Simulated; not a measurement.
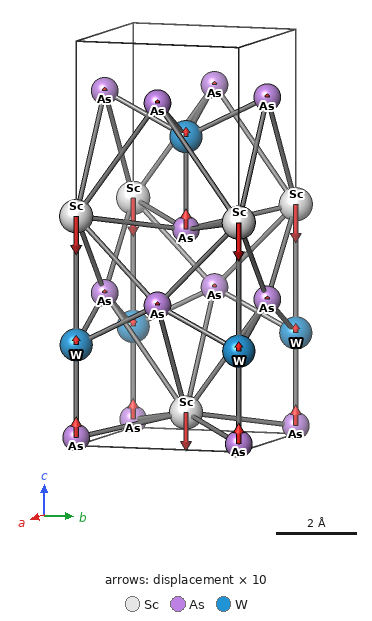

This is a relaxation of crystalline ScAs3W (built on the SrSi3Ni-107 type type). The starting structure is drawn; red arrows show the displacements (the part carried along by the change of the cell is left out), magnified 10 times.

The picture is a ball-and-stick view of the conventional cell (2 times the calculation's cell), seen slightly off an axis. Lengths and directions refer to the drawn axes.

All numbers below come from DFT, r2SCAN+rVV10, plane waves, PAW.

The input:
```yaml
crystal:
  lattice:
    - [-2.1780722426, 2.1780722426, 5.1453442493]
    - [2.1780722426, -2.1780722426, 5.1453442493]
    - [2.1780722426, 2.1780722426, -5.1453442493]
  atoms:
    - { symbol: Sc, position: [0.567287662, 0.567287662, 0.0] }
    - { symbol: As, position: [0.0198415013, 0.0198415013, 0.0] }
    - { symbol: As, position: [0.3546522875, 0.8546522875, 0.5] }
    - { symbol: As, position: [0.8546522875, 0.3546522875, 0.5] }
    - { symbol: W, position: [0.2492652417, 0.2492652417, 0.0] }
kpoints:
  mp_grid: { grid: [8, 8, 8] }
hamiltonian:
  xc: r2scan
  dispersion: rvv10
scf:
  occupations: { method: fermi_dirac, width: 0.03 }
relax:
  f_tol: 0.01
  cell: {}
  max_steps: 120
output:
  write_density: true
  write_potential: true
  elf: true
  volumetric_format: npy
```

Launched with:
```bash
dft run input.yaml --threads 2 --pin off --max-ram 2211MiB --backend cpu --events-out ev --progress --plain --runs-dir out
```

Question: Which element moves most?

Answer: Scandium: up to 0.10 Å, against 0.05 Å for arsenic.

Question: Describe the change and its energy.

Answer: After 6 accepted moves (7 points after the start) the energy has fallen by 2.4 meV per atom. The largest force component goes from 0.24 to 0.001 eV/Å. Pressure: 1.10 GPa at the start and 0.00 GPa at the end. The SCF was repeated once at an unchanged geometry on a basis and grid sized afresh for the cell, which shifted the energy by 0.1 meV per atom at most. Sc1 moves most relative to the cell: 0.10 Å along −c. Largest moves by element: Sc 0.10 Å, As 0.05 Å, W 0.03 Å. The volume changes by +1.9 %, with a = b 4.356 → 4.369 Å (+0.3 %), c 10.291 → 10.419 Å (+1.2 %). Some distances before and after: Sc1–As3 3.673 → 3.796 Å, Sc1–W5 3.273 → 3.188 Å, Sc1–As3 (another image) 3.087 → 3.034 Å, Sc1–As2 3.119 → 3.108 Å. Bond angles that change, for instance: Sc1–As2–Sc1 162.0° → 167.5°, Sc1–As2–W5 81.0° → 83.7°, Sc1–As4–Sc1 89.7° → 92.1°. The space group stays I4mm (No. 107). Cost: 3.4 min on 2 threads of Arm Neoverse V2, on a shared host, peak memory 1.1 GiB.
